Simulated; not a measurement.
# The 2H-WSeTe monolayer under a gate

Aim: charge, voltage and capacitance of the 2H-WSeTe monolayer in a field-effect set-up.

Calculated with an electronic-structure code; plane-wave DFT, PBE-D3(BJ), built-in PAW, in the first sound run; inputs show where later runs differ.

### 1. Starting point

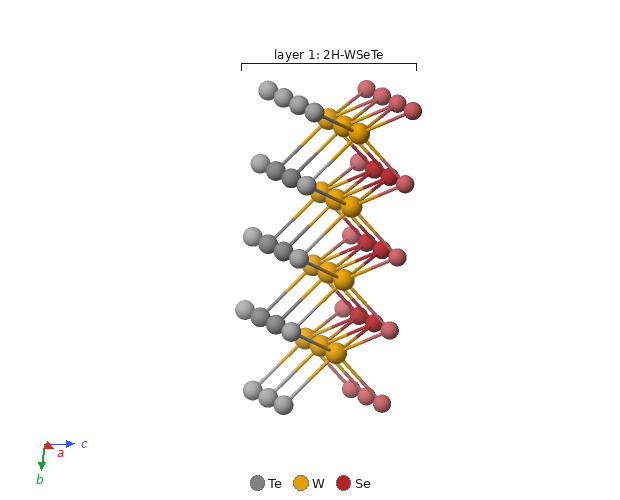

Start, viewed from the side, with the c axis across the page; tellurium grey, tungsten orange, selenium red. 2×3×1 cells are drawn. Some periodic images of atoms are drawn too.

The cell holds 3 atoms: 1 Te, 1 W and 1 Se. Cell: a = 3.435 Å, b = 3.435 Å, c = 38.758 Å, α = 90.0°, β = 90.0°, γ = 120.0°. Vacuum lies along c.

As a file:

```cif
data_structure
_symmetry_space_group_name_H-M 'P 1'
_symmetry_Int_Tables_number 1
_cell_length_a 3.4350
_cell_length_b 3.4350
_cell_length_c 38.7575
_cell_angle_alpha 90.000
_cell_angle_beta 90.000
_cell_angle_gamma 120.000
_cell_volume 396.04
loop_
_atom_site_label
_atom_site_type_symbol
_atom_site_fract_x
_atom_site_fract_y
_atom_site_fract_z
_atom_site_occupancy
Te1 Te 0.33333 0.66667 0.45023 1
W2 W 0.00000 0.00000 0.50333 1
Se3 Se 0.33333 0.66667 0.54977 1
```

### 2. Relaxation

The starting cell is a guess, so the in-plane lattice and the atoms are relaxed first, with the slab cut off from its images along the normal.

The input, input.yaml:

```yaml
crystal:
  lattice:
    - [3.435, 0.0, 0.0]
    - [-1.7175, 2.974797262, 0.0]
    - [0.0, 0.0, 38.7575467564]
  atoms:
    - { symbol: Te, position: [0.3333333333, 0.6666666667, 0.4502348951] }
    - { symbol: W, position: [0.0, 0.0, 0.5033325073] }
    - { symbol: Se, position: [0.3333333333, 0.6666666667, 0.5497651049] }
  periodic: [true, true, false]
kpoints:
  mp_grid: { grid: [12, 12, 1] }
hamiltonian:
  xc: pbe
  dispersion: d3bj
scf:
  occupations: { method: fermi_dirac, width: 0.05 }
  convergence: { dr2_threshold: 1.0e-09 }
relax:
  f_tol: 0.004
  max_steps: 90
  cell: {}
output:
  write_potential: true
  write_density: true
  volumetric_format: npy
```

Started as:

```console
$ dft run input.yaml --threads 4 --pin off --max-ram 16384MiB --backend cpu --events-out ev --progress --plain --runs-dir out
```

Numbers of over 12 decimals in the logs are rounded to 6 here.

What it wrote:

```text
Warning: relax.cell: scf.convergence.dr2_threshold = 1e-9 eV is looser than the 1.56224286292e-10 eV advised for a relaxation that steers and ends on the stress (1e-10 eV for each atom of the cell: 3, times the square of relax.cell.stress_2d_tol = 0.05 N/m over 13.9 Å (the atoms' height at the walk's start and 5 Å past either face), 3.608e-2 GPa, over a crystal's default 0.05). What an SCF threshold leaves in a stress goes as its square root, and in the free energy as the threshold itself, and one threshold admits the most on a small cell: [figures from the program's tests cut] Set scf.convergence.dr2_threshold to 1.56224286292e-10 eV or tighter. [rest of the remark cut]
Engine: dft, aarch64-unknown-linux-gnu
Pseudopotentials: kind: paw
Pseudopotential: Te, paw, valence charge 16, recommended cutoff 420 eV (normal), Te.paw
Pseudopotential: W, paw, valence charge 14, recommended cutoff 420 eV (normal), W.paw
Pseudopotential: Se, paw, valence charge 16, recommended cutoff 420 eV (normal), Se.paw
Functional definition: PBE
  parameter kappa = 0.804
  parameter beta = 0.066725
  exchange = pbe_x(kappa = kappa, mu = beta*pi^2/3)
  correlation = pbe_c(beta = beta)
Crystal: 3 atoms, lattice volume = 396.041 Å³
Basis set: ecut = 420 eV, 7713 PW (Γ), exchange–correlation on 48×48×540 points (8 copies of the dense FFT grid, shifted against one another)
Bands: 28, of which v1, the nominal top of the filled ones, is band 23 counted from 1 (22 counted from 0)
Symmetry: 6 space group operations
Space group: P3m1 (ITA 156), of the structure as read, at distance tolerance 7.3e-5 Å
k-points: 19 of 144 (time reversal used)
Non-local potential: Te, projectors of the file, l = 0: 2, l = 1: 2, l = 2: 2, l = 3: 2
Non-local potential: W, projectors of the file, l = 0: 3, l = 1: 2, l = 2: 2, l = 3: 1
Non-local potential: Se, projectors of the file, l = 0: 2, l = 1: 2, l = 2: 3, l = 3: 1
PAW form: soft (Blöchl's): semilocal exchange-correlation on the pseudo side does not see the compensation charge
PAW one-centre angular grid: Te, 590 points (default); XC on 64 Gauss nodes
PAW one-centre angular grid: W, 590 points (default); XC on 64 Gauss nodes
PAW one-centre angular grid: Se, 590 points (default); XC on 64 Gauss nodes
Initial density: superposition of atomic densities (neutral atoms: chi_scale 0, normalization atom), corrected by the library's trained network
Initial wavefunctions: pseudopotential atomic-orbital guess
Functional: x = pbe(κ = 0.804, μ = 0.219515), c = pbe(β = 0.066725)
SCF iter   1: F=—  HF=-22835.305896 eV  |F-HF|=—  |Δ(HF+E_count)|=         —  Δρ=2.16e-3  dr2=3.02e-2  ethr=1.77e-3  ⟨swp⟩=14.3  Hψ=3688  notcnv=0
preconditioner: auto → Resta (q_TF=auto, 1.906 Å⁻¹)  ε∞=2.1  [insulator: Δε(μ)=1.043 eV  Ē_g=7.470 eV  σ=0.050 eV  W_gap=1.00  n_scr=22 (ndim 8)  ℏωp=7.9 eV  f_vac=0.795  D(μ)=0.00/eV (n_scr^D=0)  ε∞_Penn≈2.1  vacuum switching on, ρ_ref=4.0e-3 e/Å³]
SCF iter   2: F=—  HF=-22835.315443 eV  |F-HF|=—  |Δ(HF+E_count)|=   9.55e-3  Δρ=1.67e-3  dr2=9.80e-2  ethr=6.56e-5  ⟨swp⟩=3.9  Hψ=1330  notcnv=0  defer=3
SCF iter   3: F=—  HF=-22835.311197 eV  |F-HF|=—  |Δ(HF+E_count)|=   4.25e-3  Δρ=1.04e-3  dr2=2.92e-2  ethr=6.56e-5  ⟨swp⟩=3.3  Hψ=833  notcnv=0  defer=3
SCF iter   4: F=—  HF=-22835.311259 eV  |F-HF|=—  |Δ(HF+E_count)|=   6.28e-5  Δρ=7.95e-4  dr2=7.88e-3  ethr=6.34e-5  ⟨swp⟩=2.7  Hψ=727  notcnv=0  defer=3
SCF iter   5: F=—  HF=-22835.310743 eV  |F-HF|=—  |Δ(HF+E_count)|=   5.16e-4  Δρ=2.14e-4  dr2=2.64e-4  ethr=1.71e-5  ⟨swp⟩=2.3  Hψ=699  notcnv=0  defer=3
SCF iter   6: F=—  HF=-22835.310811 eV  |F-HF|=—  |Δ(HF+E_count)|=   6.79e-5  Δρ=6.06e-5  dr2=1.35e-5  ethr=5.74e-7  ⟨swp⟩=3.4  Hψ=996  notcnv=0  defer=3
SCF iter   7: F=—  HF=-22835.310825 eV  |F-HF|=—  |Δ(HF+E_count)|=   1.40e-5  Δρ=1.84e-5  dr2=1.39e-6  ethr=2.94e-8  ⟨swp⟩=2.9  Hψ=908  notcnv=0  defer=3
SCF iter   8: F=—  HF=-22835.310753 eV  |F-HF|=—  |Δ(HF+E_count)|=   7.29e-5  Δρ=4.08e-6  dr2=7.05e-8  ethr=3.03e-9  ⟨swp⟩=3.5  Hψ=1204  notcnv=0  defer=3
SCF iter   9: F=—  HF=-22835.310753 eV  |F-HF|=—  |Δ(HF+E_count)|=   1.80e-7  Δρ=1.24e-6  dr2=8.40e-9  ethr=1.53e-10  ⟨swp⟩=3.6  Hψ=1151  notcnv=0  defer=3
SCF iter  10: F=-22835.310753 eV  HF=-22835.310753 eV  |F-HF|=1.80e-9  |Δ(HF+E_count)|=   7.23e-9  Δρ=2.89e-7  dr2=3.41e-10  ethr=2.17e-12  ⟨swp⟩=12.2  Hψ=5072  notcnv=0
SCF 1 converged in 10 iterations: F = -22835.310753 eV  dr2 = 3.41e-10
  Residual-converged pass: ⟨swp⟩=1.2  Hψ=616  notcnv=0  max |occ|·‖R‖ = 6.9e-9 eV (tolerance 1.0e-8 eV)  dr2=3.41e-10  dr2_onsite=2.71e-11  max |Δocc| = 4.1e-15
  greatest PAW one-centre occupation: 1.000 electrons in one spin orbital (limit 2), on the Se atom at site 2 (counted from 0), in its partial waves of l = 2
relax step   1: F+E_penalty+E_count = -22835.31075271 eV  Δ(F+E_penalty+E_count) = +0.000e0 eV  max|allowed force component| = 2.352e0 eV/Å  Δτ_max = 0.0000 Å  P = -5.959 N/m  Ω = 396.041 Å³  fix = [c, alpha, beta]  reactions: c -0.000 N/m  (10 SCF iters, accepted)
Crystal: 3 atoms, lattice volume = 391.806 Å³
Basis set: ecut = 420 eV, 7665 PW (Γ), exchange–correlation on 48×48×540 points (8 copies of the dense FFT grid, shifted against one another)
Initial density: handed on by an earlier stage of this run
Initial wavefunctions: those handed on with the density
iter 1 solved again at ethr=7.04e-4 eV; its pass at ethr=3.10e-3 eV (dr2=3.24e-1 eV) is discarded
SCF iter   1: F=—  HF=-22835.828001 eV  |F-HF|=—  |Δ(HF+E_count)|=         —  Δρ=6.48e-3  dr2=3.27e-1  ethr=7.04e-4  ⟨swp⟩=2.0  Hψ=3967  notcnv=0
preconditioner: auto → Resta (q_TF=auto, 1.909 Å⁻¹)  ε∞=2.0  [insulator: Δε(μ)=1.278 eV  Ē_g=8.088 eV  σ=0.050 eV  W_gap=1.00  n_scr=22 (ndim 8)  ℏωp=8.0 eV  f_vac=0.806  D(μ)=0.00/eV (n_scr^D=0)  ε∞_Penn≈2.0  vacuum switching on, ρ_ref=4.7e-3 e/Å³]
SCF iter   2: F=—  HF=-22835.841546 eV  |F-HF|=—  |Δ(HF+E_count)|=   1.35e-2  Δρ=5.46e-3  dr2=5.20e-1  ethr=7.04e-4  ⟨swp⟩=4.3  Hψ=1037  notcnv=0
SCF iter   3: F=—  HF=-22835.781420 eV  |F-HF|=—  |Δ(HF+E_count)|=   6.01e-2  Δρ=2.23e-3  dr2=3.63e-2  ethr=7.04e-4  ⟨swp⟩=4.0  Hψ=1130  notcnv=0  defer=3
SCF iter   4: F=—  HF=-22835.780611 eV  |F-HF|=—  |Δ(HF+E_count)|=   8.09e-4  Δρ=1.29e-3  dr2=4.36e-2  ethr=7.90e-5  ⟨swp⟩=3.5  Hψ=969  notcnv=0  defer=4
SCF iter   5: F=—  HF=-22835.776947 eV  |F-HF|=—  |Δ(HF+E_count)|=   3.66e-3  Δρ=4.13e-4  dr2=4.30e-4  ethr=7.90e-5  ⟨swp⟩=3.1  Hψ=896  notcnv=0  defer=4
SCF iter   6: F=—  HF=-22835.776829 eV  |F-HF|=—  |Δ(HF+E_count)|=   1.17e-4  Δρ=1.24e-4  dr2=1.76e-4  ethr=9.34e-7  ⟨swp⟩=4.3  Hψ=1141  notcnv=0  defer=4
[...]
SCF 2 converged in 11 iterations: F = -22835.776718 eV  dr2 = 4.83e-10
relax step   2: F+E_penalty+E_count = -22835.77671833 eV  Δ(F+E_penalty+E_count) = -4.660e-1 eV  max|allowed force component| = 3.713e-1 eV/Å  Δτ_max = 0.1975 Å  P = -0.219 N/m  Ω = 391.806 Å³  energy of the carried Pulay correction = +1.314e-4 eV  fix = [c, alpha, beta]  reactions: c -0.000 N/m  (11 SCF iters, accepted)
Crystal: 3 atoms, lattice volume = 387.034 Å³
Basis set: ecut = 420 eV, 7593 PW (Γ), exchange–correlation on 48×48×540 points (8 copies of the dense FFT grid, shifted against one another)
iter 1 solved again at ethr=4.97e-6 eV; its pass at ethr=3.10e-3 eV (dr2=2.29e-3 eV) is discarded
SCF iter   1: F=—  HF=-22835.785164 eV  |F-HF|=—  |Δ(HF+E_count)|=         —  Δρ=7.52e-4  dr2=2.21e-3  ethr=4.97e-6  ⟨swp⟩=3.4  Hψ=4178  notcnv=0
preconditioner: auto → Resta (q_TF=auto, 1.913 Å⁻¹)  ε∞=2.0  [insulator: Δε(μ)=1.477 eV  Ē_g=8.142 eV  σ=0.050 eV  W_gap=1.00  n_scr=22 (ndim 8)  ℏωp=8.0 eV  f_vac=0.802  D(μ)=0.00/eV (n_scr^D=0)  ε∞_Penn≈2.0  vacuum switching on, ρ_ref=4.8e-3 e/Å³]
SCF iter   2: F=—  HF=-22835.784664 eV  |F-HF|=—  |Δ(HF+E_count)|=   4.99e-4  Δρ=3.36e-4  dr2=5.74e-4  ethr=4.81e-6  ⟨swp⟩=3.7  Hψ=964  notcnv=0
SCF iter   3: F=—  HF=-22835.784801 eV  |F-HF|=—  |Δ(HF+E_count)|=   1.37e-4  Δρ=2.62e-4  dr2=2.22e-3  ethr=1.25e-6  ⟨swp⟩=3.6  Hψ=944  notcnv=0  recentre
SCF iter   4: F=—  HF=-22835.784623 eV  |F-HF|=—  |Δ(HF+E_count)|=   1.79e-4  Δρ=1.01e-4  dr2=7.61e-5  ethr=1.25e-6  ⟨swp⟩=2.5  Hψ=678  notcnv=0
SCF iter   5: F=—  HF=-22835.784622 eV  |F-HF|=—  |Δ(HF+E_count)|=   8.42e-7  Δρ=6.05e-5  dr2=5.67e-5  ethr=1.65e-7  ⟨swp⟩=3.4  Hψ=885  notcnv=0
SCF iter   6: F=—  HF=-22835.784615 eV  |F-HF|=—  |Δ(HF+E_count)|=   6.88e-6  Δρ=1.66e-5  dr2=9.38e-7  ethr=1.23e-7  ⟨swp⟩=2.5  Hψ=667  notcnv=0
SCF iter   7: F=—  HF=-22835.784542 eV  |F-HF|=—  |Δ(HF+E_count)|=   7.30e-5  Δρ=5.81e-6  dr2=2.44e-7  ethr=2.04e-9  ⟨swp⟩=3.5  Hψ=1100  notcnv=0
SCF iter   8: F=—  HF=-22835.784542 eV  |F-HF|=—  |Δ(HF+E_count)|=   3.70e-9  Δρ=2.00e-6  dr2=1.30e-8  ethr=5.30e-10  ⟨swp⟩=3.3  Hψ=963  notcnv=0
SCF iter   9: F=-22835.784542 eV  HF=-22835.784542 eV  |F-HF|=2.64e-9  |Δ(HF+E_count)|=   2.06e-8  Δρ=3.71e-7  dr2=5.51e-10  ethr=2.17e-12  ⟨swp⟩=12.6  Hψ=5101  notcnv=0
SCF 3 converged in 9 iterations: F = -22835.784542 eV  dr2 = 5.51e-10
relax step   3: F+E_penalty+E_count = -22835.78454198 eV  Δ(F+E_penalty+E_count) = -7.824e-3 eV  max|allowed force component| = 7.041e-2 eV/Å  Δτ_max = 0.0308 Å  P = -0.129 N/m  Ω = 387.034 Å³  energy of the carried Pulay correction = +2.812e-4 eV  fix = [c, alpha, beta]  reactions: c -0.000 N/m  (9 SCF iters, accepted)
[...]
relax step   4: F+E_penalty+E_count = -22835.78479702 eV  Δ(F+E_penalty+E_count) = -2.550e-4 eV  max|allowed force component| = 3.511e-3 eV/Å  Δτ_max = 0.0041 Å  P = +0.010 N/m  Ω = 387.016 Å³  energy of the carried Pulay correction = +2.817e-4 eV  fix = [c, alpha, beta]  reactions: c +0.000 N/m  (9 SCF iters, accepted)
Initial wavefunctions: pseudopotential atomic-orbital guess (no wavefunctions were taken with the density)
iter 1 solved again at ethr=1.27e-7 eV; its pass at ethr=3.10e-3 eV (dr2=5.82e-5 eV) is discarded
SCF iter   1: F=—  HF=-22835.784560 eV  |F-HF|=—  |Δ(HF+E_count)|=         —  Δρ=1.52e-5  dr2=1.26e-7  ethr=1.27e-7  ⟨swp⟩=6.7  Hψ=6309  notcnv=0
preconditioner: auto → Resta (q_TF=auto, 1.913 Å⁻¹)  ε∞=2.0  [insulator: Δε(μ)=1.481 eV  Ē_g=8.147 eV  σ=0.050 eV  W_gap=1.00  n_scr=22 (ndim 8)  ℏωp=8.0 eV  f_vac=0.803  D(μ)=0.00/eV (n_scr^D=0)  ε∞_Penn≈2.0  vacuum switching on, ρ_ref=4.8e-3 e/Å³]
SCF iter   2: F=—  HF=-22835.784475 eV  |F-HF|=—  |Δ(HF+E_count)|=   8.53e-5  Δρ=7.78e-6  dr2=4.24e-8  ethr=2.75e-10  ⟨swp⟩=4.6  Hψ=1477  notcnv=0
SCF iter   3: F=—  HF=-22835.784475 eV  |F-HF|=—  |Δ(HF+E_count)|=   4.74e-8  Δρ=3.22e-6  dr2=1.26e-7  ethr=9.22e-11  ⟨swp⟩=3.0  Hψ=1123  notcnv=0
SCF iter   4: F=—  HF=-22835.784475 eV  |F-HF|=—  |Δ(HF+E_count)|=   1.46e-8  Δρ=1.20e-6  dr2=6.95e-9  ethr=9.22e-11  ⟨swp⟩=3.2  Hψ=851  notcnv=0
SCF iter   5: F=—  HF=-22835.784475 eV  |F-HF|=—  |Δ(HF+E_count)|=  8.55e-10  Δρ=5.79e-7  dr2=6.30e-9  ethr=1.51e-11  ⟨swp⟩=3.0  Hψ=770  notcnv=0
SCF iter   6: F=-22835.784475 eV  HF=-22835.784475 eV  |F-HF|=2.18e-10  |Δ(HF+E_count)|=  3.17e-10  Δρ=2.64e-7  dr2=3.44e-10  ethr=2.17e-12  ⟨swp⟩=15.8  Hψ=4709  notcnv=0
SCF 5 converged in 6 iterations: F = -22835.784475 eV  dr2 = 3.44e-10
relax step   5: F+E_penalty+E_count = -22835.78447459 eV  Δ(F+E_penalty+E_count) = +3.224e-4 eV  max|allowed force component| = 3.514e-3 eV/Å  Δτ_max = 0.0000 Å  P = +0.012 N/m  Ω = 387.016 Å³  fix = [c, alpha, beta]  reactions: c +0.000 N/m  stress off target by 1.22e-2 N/m on what of the cell is left free  SCF on the basis re-selected at this cell (its energy is not comparable with the rows above)  (6 SCF iters)
basis re-selected at this cell: Δ(F+E_penalty+E_count) = +3.224e-4 eV, ΔP = +0.002 N/m vs the last step (what re-selecting the basis moved, of the pressure what is left beyond the Pulay correction that the steps carried, after the strain that the cell walked since its last selection, with what the two solves' SCF thresholds leave and, on support functions, any second-order correction that the steps lacked; it is no m [...]
SCF converged after 6 iterations
Free energy (F): -22835.784475 eV
Harris-Foulkes:  -22835.784475 eV  (|F-HF|=2.18e-10)
Internal energy: -22835.784475 eV  (E = F + TS)
E sigma→0 (E₀):  -22835.784475 eV
Entropy (-TS):   -0.000000 eV (-0.000 meV/atom)
Fermi energy:    -4.201545 eV
--- Per-component energies (eV) ---
  E_band       = -1530.121381
  E_kinetic    = 751.047354
  E_local      = -155758.649795  (includes V_loc(G=0)·N_el)
  E_nonlocal   = -903.962833
  E_hartree    = 77555.486996
  E_xc         = -495.961452
  E_vxc        = -441.880365  (∫ρ·V_xc dr)
  E_paw        = -15137.151395  (= ΣΔE_a)
  E_vpaw       = -287.648837  (= ΣTr[D̂ρ^β])
  E_aug_tail   = -0.000825  (compensation charges beyond the density's cutoff)
  E_ewald      = 71154.498135
  E_disp       = -1.090659  (pairwise vdW)
  E_smearing   = -0.000000  (= −TS)
  E_closure    = -0.000000  (closes the sum)
  Σ components = -22835.784475   (vs F -22835.784475, Δ=0.00e0)
--- Forces (eV/Å), atoms counted from 1 ---
  atom   1  Te    -0.00000000    -0.00000000    -0.00263874
  atom   2  W      0.00000000     0.00000000     0.00351278
  atom   3  Se    -0.00000000    -0.00000000    -0.00087895
  max |Σ_I F_I| component: 4.91e-6 eV/Å
--- 2D stress c σ (N/m, compression-positive) ---
        0.012229       0.000000       0.000000
        0.000000       0.012229      -0.000000
        0.000000      -0.000000       0.000000
  P = ½ c Tr σ = 0.0122 N/m
--- Band table (eV; the first three rows and the last of 19) ---
  k-point 0: bands = [... 19 lower, -7.0396, -5.6779, -5.6779, -5.1888, -1.9763, -1.9763, -1.1616, -1.1616, ... 1 higher]
  k-point 1: bands = [... 19 lower, -6.9804, -5.8260, -5.8037, -5.1803, -2.2610, -1.9340, -1.7659, -1.2490, ... 1 higher]
  k-point 2: bands = [... 19 lower, -6.8959, -6.1676, -6.0070, -5.3294, -2.7806, -2.3344, -2.1069, -1.1820, ... 1 higher]
  k-point 18: bands = [... 19 lower, -8.3141, -8.1835, -6.9887, -4.9008, -3.4156, -2.5107, -1.6140, -0.1668, ... 1 higher]
  the weakly bound empty levels are not read free of the cell's end (no_gap_told)
--- Relaxed structure (4 steps of the walk, 4 accepted, 1 SCFs on fresh bases) ---
  F+E_penalty+E_count = -22835.78447459 eV   max|allowed force component| = 3.514e-3 eV/Å   (the final SCF, on the basis selected at the relaxed cell)
  cell:  # Å, volume = 387.0156 Å³
    - [3.395633, 0, 0]
    - [-1.697817, 2.940705, 0]
    - [0, 0, 38.7575467564]
  atoms:
    - { symbol: Te, position: [0.333333, 0.666667, 0.454717] }
    - { symbol: W, position: [-1.1052346606014663e-19, -3.700743415524894e-17, 0.503256] }
    - { symbol: Se, position: [0.333333, 0.666667, 0.545359] }
```

It took 30 s on 4 threads of Arm Neoverse V1, shared host; peak memory 0.78 GiB; 1.9 min of CPU time.

The steps of the relaxation:

```csv
step,energy less that of the first step (eV),largest force component (eV/Å),volume (Å³)
1,0.0000,2.3524,396.04
2,-0.4660,0.3713,391.81
3,-0.4738,0.0704,387.03
4,-0.4740,0.0035,387.02
5*,-0.4737,0.0035,387.02
```

Relaxation steps marked * repeat the geometry before them on a plane-wave basis chosen anew for their cell, so energy and pressure can jump there.

Forces are held to the 6 operations that the run works with; a distortion that breaks them can't arise in this run.

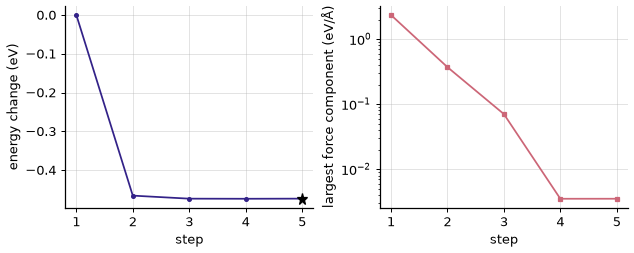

Energy and largest force along the relaxation. Stars mark steps on a basis chosen anew.

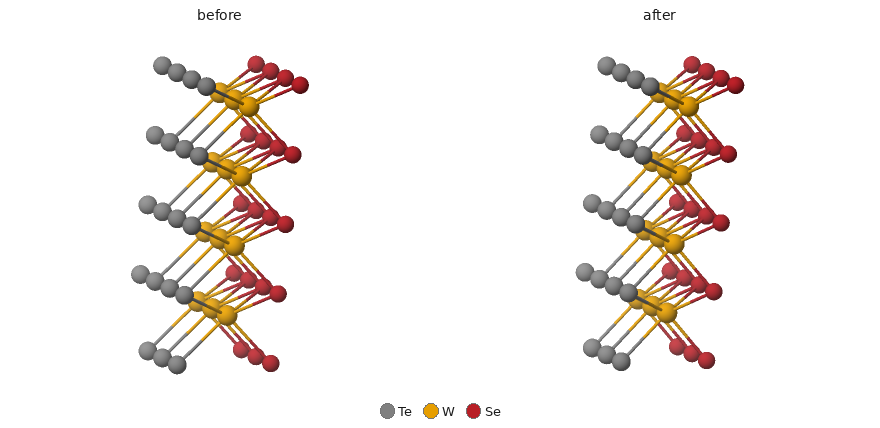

The structure before and after the relaxation, drawn at the same scale.

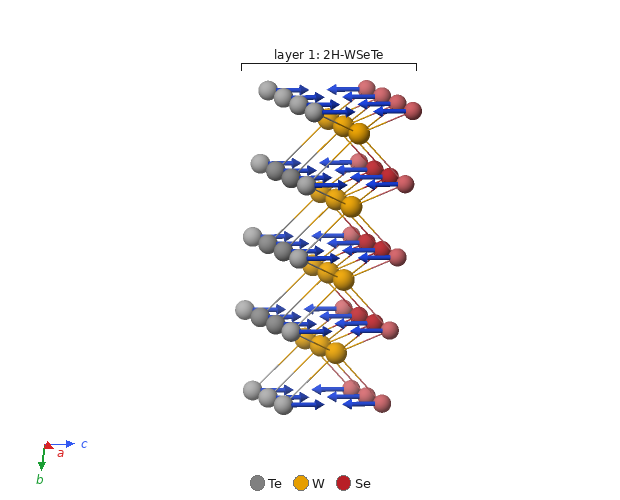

Displacements in the relaxation, exaggerated, measured against the changing cell; the longest in the cell stands for 0.17 Å. 2×3×1 cells are drawn. Some periodic images of atoms are drawn too.

```csv
cell as run,before,after,change
a (Å),3.435,3.396,-1.1 %
b (Å),3.435,3.396,-1.1 %
```

The atoms that moved most (Å, along periodic axes as changes of fractional coordinates times the final cell, across vacuum about the mean position):

```csv
atom,dx,dy,dz,length
Te1,0.000,0.000,0.174,0.174
Se3,0.000,0.000,-0.171,0.171
```

Final coordinates:

```cif
data_structure
_symmetry_space_group_name_H-M 'P 1'
_symmetry_Int_Tables_number 1
_cell_length_a 3.3956
_cell_length_b 3.3956
_cell_length_c 38.7575
_cell_angle_alpha 90.000
_cell_angle_beta 90.000
_cell_angle_gamma 120.000
_cell_volume 387.02
loop_
_atom_site_label
_atom_site_type_symbol
_atom_site_fract_x
_atom_site_fract_y
_atom_site_fract_z
_atom_site_occupancy
Te1 Te 0.33333 0.66667 0.45472 1
W2 W 0.00000 0.00000 0.50326 1
Se3 Se 0.33333 0.66667 0.54536 1
```

The lattice constant a goes from 3.435 to 3.396 Å.

(Part 1 of 3 ends here.)

[Logs are printed without paths, hosts, clocks, repeated set-up lines and the standing remarks that a program may print on its own settings, such as how far it seeks lower states.]

[Hosts, paths, dates, database ids (printed as entryN), source tags and the programs' standing remarks are cut or masked in the printed files.]

[Maps of the electrostatic potential energy from the program leave out the sawtooth potential of an applied field or a dipole correction, so their vacuum need not be flat; planar profiles and work functions include it.]
